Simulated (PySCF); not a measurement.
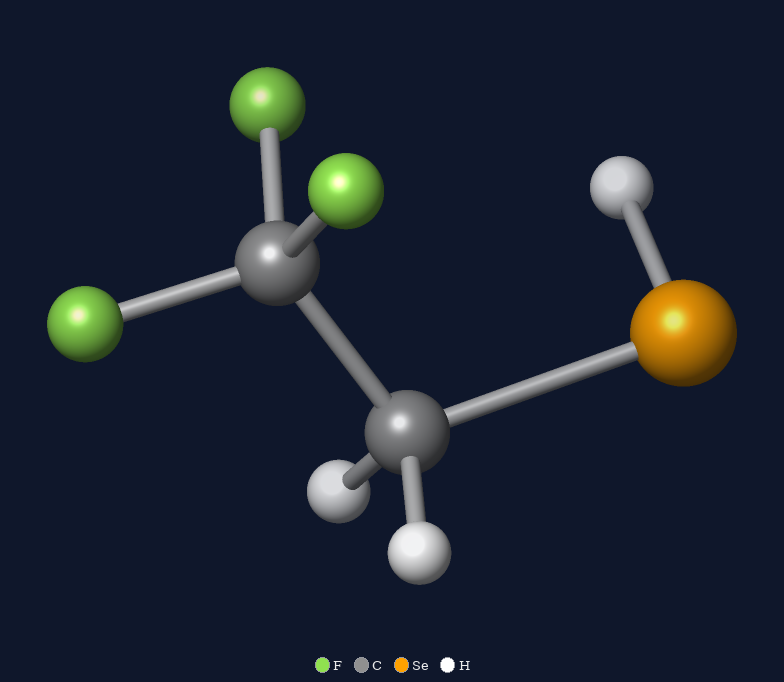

The computed structure is the end point of a GFN2-xTB optimisation. No frequency run is at hand to confirm it as a minimum. Properties computed with PBE0/def2-SVPD, gas phase (PySCF 2.14.0). Excitations: vertical, linear response.

Give the HOMO–LUMO gap at this level.

6.62 eV.

Give the lowest vertical singlet excitation at this level.

4.98 eV.

What is the mean static polarisability?

55.3 bohr³.

Estimate the dipole moment.

1.79 D.

The geometry is semi-empirical. Around Se such bond lengths and angles can be off by a tenth of an ångström or more and by several degrees, and values that hang on the shape move with them.

Cost: the TDDFT PBE0/def2-SVPD run behind this (9 atoms in its input) took 38 s on one thread of Intel Xeon at 2.5 GHz, with a peak memory of 0.71 GiB. The host was shared with other jobs, which can slow a run.
